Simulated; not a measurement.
# C4H10Cl2GaN (SMILES CC[N](CC)[Ga]([Cl])[Cl]): what the fields show

Input file:

```
crystal:
  periodic: [false, false, false]
  atoms:
    - {symbol: C, position_ang: [0.269025, -1.387548, -1.770385]}
    - {symbol: C, position_ang: [-0.140662, -0.016583, -1.256872]}
    - {symbol: N, position_ang: [0.388226, 0.291455, 0.059770]}
    - {symbol: C, position_ang: [-0.295113, -0.313235, 1.189138]}
    - {symbol: C, position_ang: [-1.586958, 0.393529, 1.566793]}
    - {symbol: Ga, position_ang: [1.811614, 1.366578, 0.279987]}
    - {symbol: Cl, position_ang: [2.589807, 1.751404, 2.223529]}
    - {symbol: Cl, position_ang: [2.751463, 2.280527, -1.397030]}
    - {symbol: H, position_ang: [-0.047013, -2.183405, -1.092364]}
    - {symbol: H, position_ang: [1.354532, -1.447239, -1.879129]}
    - {symbol: H, position_ang: [-0.183196, -1.582928, -2.746074]}
    - {symbol: H, position_ang: [0.199232, 0.746536, -1.962638]}
    - {symbol: H, position_ang: [-1.235109, 0.059420, -1.234838]}
    - {symbol: H, position_ang: [-0.500809, -1.367720, 0.966065]}
    - {symbol: H, position_ang: [0.377755, -0.314479, 2.051251]}
    - {symbol: H, position_ang: [-2.078294, -0.121694, 2.396126]}
    - {symbol: H, position_ang: [-1.384874, 1.421918, 1.875555]}
    - {symbol: H, position_ang: [-2.289636, 0.423445, 0.731124]}
basis:
  gaussian: {orbitals: def2-TZVPP}
hamiltonian: {xc: pbe0, dispersion: d4}
output: {orbitals: {seedname: orbitals}}
```

Launched as:

```sh
dft run in.yaml --threads 4 --pin off --events-out ev --progress --plain --max-ram 41984MiB --backend cuda --devices 0, --max-vram 37GiB
```

Geometry: PBE0-D4/def2-TZVP.

All numbers below come from RKS PBE0-D4/def2-TZVPP.

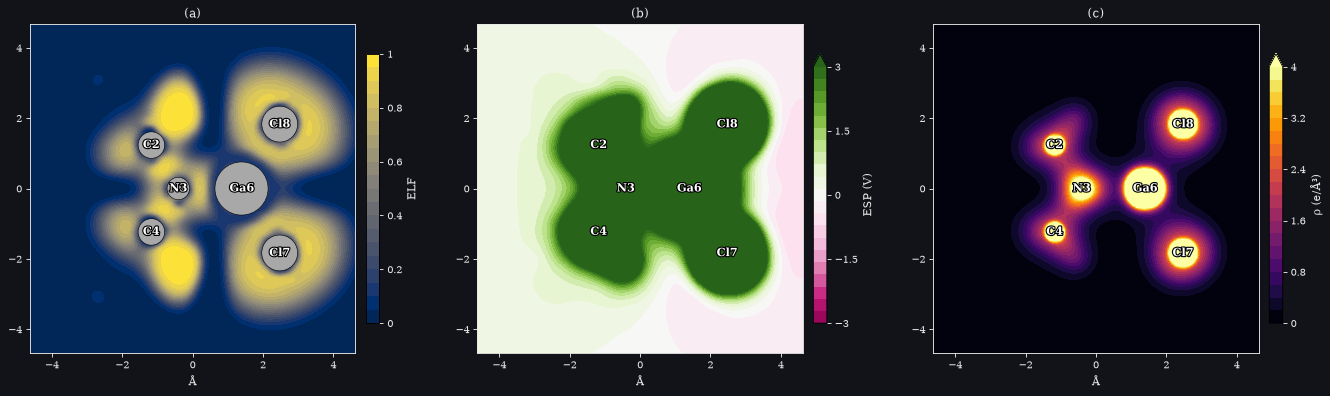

Figure 1. (a) electron localisation function; (b) electrostatic potential; (c) total electron density on the plane of atoms C2, N3 and C4. Grey discs cover the atomic cores in the ELF map.

> Interpret the plot.

- Atoms in the plane: C, N, Ga and Cl.
- C–N (1.45 Å): ρ is about 1.9 e/Å³ halfway; the ELF peaks at about 0.90 between the atoms: a shared electron pair.
- Ga–N (1.80 Å): ρ at the midpoint is about 0.98 e/Å³; the ELF peaks at about 0.85 in the valence shell of N, 0.6 Å from its nucleus, and is about 0.30 at the midpoint.
- Ga–Cl (2.13 Å): the density is about 0.75 e/Å³ at the midpoint; the ELF peaks at about 0.80 in the valence shell of Cl, 0.8 Å from its nucleus, and is about 0.60 at the midpoint.
- The ELF also peaks beside Cl7 and Cl8, away from the bonds: lone-pair regions.
- In this plane, outside the dense part of the molecule, the potential is most negative (−0.6 V) near Cl7 and Cl8.

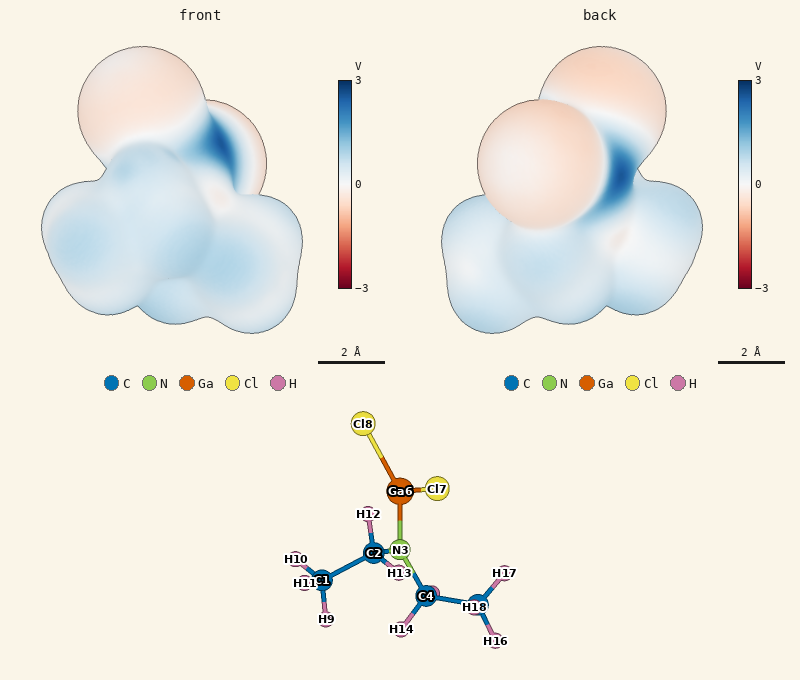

Figure 2. The molecular electrostatic potential painted on the density surface at 0.002 e/bohr³, seen from the front and from behind; the colour scale runs from red (negative) to blue (positive). The bare structure is drawn below in the same view.

> Which sites attract a positive test charge, and which a negative one?

A positive charge is drawn to the negative regions and a negative charge to the positive ones. The most negative region (about −0.6 V) lies over Cl7 and Cl8, the most positive (about +2.4 V) over Ga6.

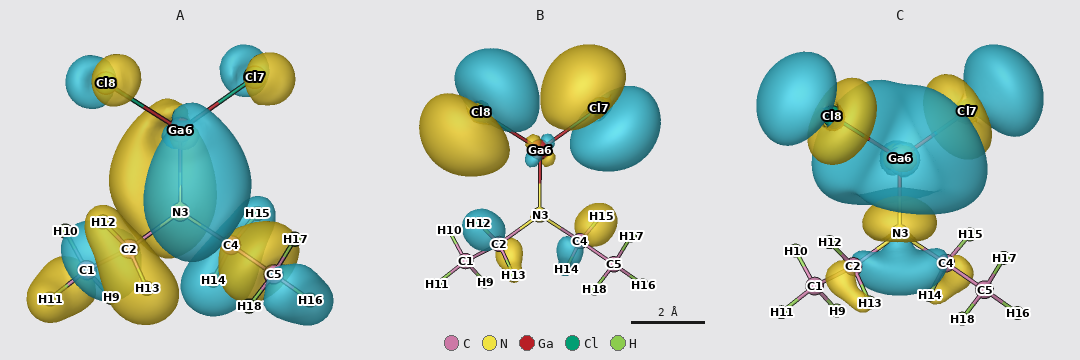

Figure 3. Three frontier orbitals at ±0.06 Å⁻³ᐟ² (yellow and cyan are the two phases), in no order.

> Order the three orbitals by energy and name them.

B is the HOMO−1 (−9.00 eV). It lies mainly on Cl7 (about 45 %) and Cl8 (about 45 %); largely a combination of lone pairs on Cl7 and Cl8. A is the HOMO (−6.81 eV). By Hirshfeld shares it lies mainly on N3 (about 50 %), Ga6 (about 10 %), C2 (about 5 %) and C4 (about 5 %). C is the LUMO (−0.89 eV). It lies mainly on Ga6 (about 45 %), Cl7 (about 20 %), Cl8 (about 20 %) and N3 (about 10 %).

> What is the HOMO–LUMO gap?

5.92 eV between the orbital energies.

Timing: the PBE0-D4/def2-TZVPP single point behind this (18 atoms in its input) took 2.3 s of wall time on one NVIDIA H100 GPU, with 4 threads of AMD EPYC 7R13. The host and GPU were shared, so the time is rough. The program was a development build.
